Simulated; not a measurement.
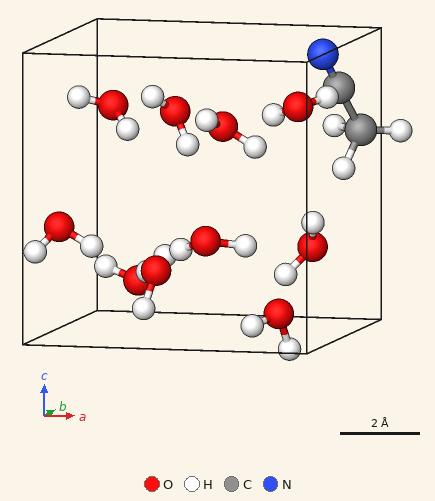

Starting frame of a dynamics run of a periodic cell with 10 H2O + 1 CH3CN at 0.863 g/cm³. It starts from the last geometry of an earlier run, with fresh velocities. A ball-and-stick model of the simulation cell, seen slightly off an axis.

Level of theory: DFT LDA, scalar-relativistic, plane waves, PAW.

Input
```yaml
crystal:
  lattice:
    - [7.522599, 0.0, 0.0]
    - [0.0, 7.522599, 0.0]
    - [0.0, 0.0, 7.522599]
  atoms:
    - { symbol: O, position: [0.37553129, 0.33945416, 0.22154599] }
    - { symbol: H, position: [0.31406792, 0.45681796, 0.20315293] }
    - { symbol: H, position: [0.34225622, 0.30043178, 0.09544113] }
    - { symbol: O, position: [0.38473374, 0.56159416, 0.74224043] }
    - { symbol: H, position: [0.32992955, 0.46700199, 0.80197355] }
    - { symbol: H, position: [0.43486419, 0.53695624, 0.63237292] }
    - { symbol: O, position: [0.22380816, 0.6820726, 0.14332233] }
    - { symbol: H, position: [0.30535489, 0.72786919, 0.22482891] }
    - { symbol: H, position: [0.09955456, 0.71750646, 0.18407664] }
    - { symbol: O, position: [0.43449814, 1.01111657, 0.63838079] }
    - { symbol: H, position: [0.54404708, 1.02604235, 0.56992016] }
    - { symbol: H, position: [0.41201083, 0.8803837, 0.67494519] }
    - { symbol: O, position: [0.89137996, 0.27816732, 0.806087] }
    - { symbol: H, position: [0.96616612, 0.38333712, 0.82984966] }
    - { symbol: H, position: [0.78971055, 0.33595035, 0.7688574] }
    - { symbol: O, position: [0.86554709, 0.1175292, 0.11469433] }
    - { symbol: H, position: [0.88434244, 0.19040069, -0.01417947] }
    - { symbol: H, position: [0.80083913, 0.00847663, 0.08458204] }
    - { symbol: O, position: [0.85177532, 0.6240253, 0.28476064] }
    - { symbol: H, position: [0.76670271, 0.58675985, 0.19147754] }
    - { symbol: H, position: [0.87504329, 0.54011184, 0.37818157] }
    - { symbol: O, position: [0.24866095, 0.24794722, -0.20395989] }
    - { symbol: H, position: [0.32194965, 0.16230295, -0.27392292] }
    - { symbol: H, position: [0.14371891, 0.18709366, -0.17256093] }
    - { symbol: O, position: [0.03634495, 0.33303165, 0.36225964] }
    - { symbol: H, position: [-0.02570364, 0.24945828, 0.28424911] }
    - { symbol: H, position: [0.15154728, 0.32973192, 0.30010188] }
    - { symbol: O, position: [0.60473448, 0.13134615, 0.35434715] }
    - { symbol: H, position: [0.49771448, 0.20718336, 0.31349535] }
    - { symbol: H, position: [0.72500741, 0.20652013, 0.3334607] }
    - { symbol: C, position: [0.94426706, 0.91978053, 0.65372057] }
    - { symbol: C, position: [0.89483406, 0.81213494, 0.80871992] }
    - { symbol: "N", position: [0.85940382, 0.73424358, 0.93177787] }
    - { symbol: H, position: [1.05986286, 1.01267049, 0.64351357] }
    - { symbol: H, position: [0.90381781, 0.8420737, 0.52972021] }
    - { symbol: H, position: [0.82458519, 1.02043424, 0.65298459] }
basis:
  ecutwfc: 420.0
kpoints:
  mp_grid: { grid: [1, 1, 1] }
hamiltonian:
  xc: lda
scf:
  occupations: { method: fermi_dirac, width: 0.05 }
  lower_state_search: "off"
md:
  timestep: 0.75
  n_steps: 400
  ensemble: nvt_langevin
  temperature: 1000.0
  initial_velocities: maxwell_boltzmann
  seed: 10682
  friction: 0.05
```

Run as
```bash
dft run input.yaml --threads 1 --pin off --max-ram 3072MiB --backend cpu --events-out ev --progress --plain --runs-dir out
```

What does the trajectory do?

Answer. The mean temperature in the second half is 1080 K (standard deviation 147 K). The potential energy still changes at the end, so equilibrium isn't shown. The potential energy in the second half lies on average 28.3 meV per atom above the first frame. Root-mean-square distances from the starting positions over the second half, with the common drift of all atoms taken out: H 1.18 Å, O 0.76 Å, N 0.59 Å, C 0.58 Å. The heavy atoms stay within a fraction of a molecule's size of their starting places; so short a run doesn't tell a liquid from a solid. Bond changes: one H–O bond forms at about 46 fs; one H–O bond breaks at about 57 fs.

Along the run (each row but the first and the last is the mean over the interval that it begins):

| time (fs) | potential energy (meV/atom) | T (K) |
| --- | --- | --- |
| 0.0 | 0.0 | 972 |
| 37.5 | 21.1 | 1021 |
| 75.0 | 20.9 | 1142 |
| 112.5 | 13.1 | 1012 |
| 150.0 | 18.9 | 1018 |
| 187.5 | 17.7 | 1097 |
| 225.0 | 43.2 | 1157 |
| 262.5 | 33.7 | 1049 |
| 300.0 | 4.0 | 1043 |

The paths of the atoms:

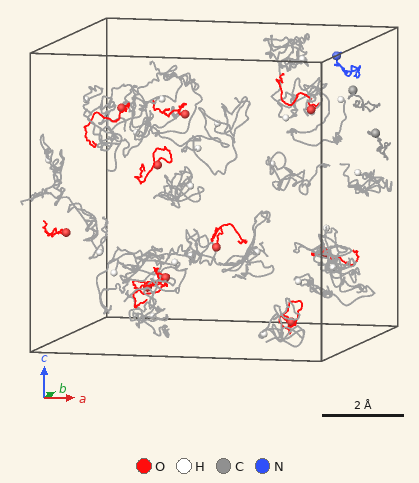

Limits of the set-up: the periodic images lie only 7.5 Å apart, so the values are limited by the cell's size.

The LDA dynamics run behind this (36 atoms in its input) needed 15 min (wall time) on one thread of Arm Neoverse V1, with a peak memory of 0.44 GiB. The host was shared, so the time is rough. The program was a development build.
